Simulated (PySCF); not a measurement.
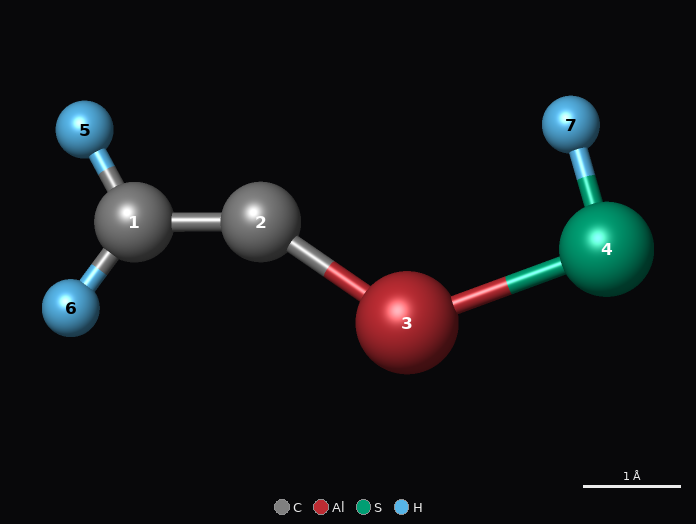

The atoms are numbered. The geometry was computed by an optimisation with PBE-D4/def2-SVP. No frequency run is at hand to confirm it as a minimum.

Give these bond angles: C2–C1–H5, C2–C1–H6, H5–C1–H6, C1–C2–Al3, C2–Al3–S4, Al3–S4–H7.

| angle | degrees |
| --- | --- |
| C2–C1–H5 | 119.4 |
| C2–C1–H6 | 125.8 |
| H5–C1–H6 | 114.7 |
| C1–C2–Al3 | 146.0 |
| C2–Al3–S4 | 125.7 |
| Al3–S4–H7 | 93.0 |

The run behind this (7 atoms in its input) took 3.5 min on 2 threads of Intel Xeon at 2.6 GHz. The host was shared with other jobs, which can slow a run.
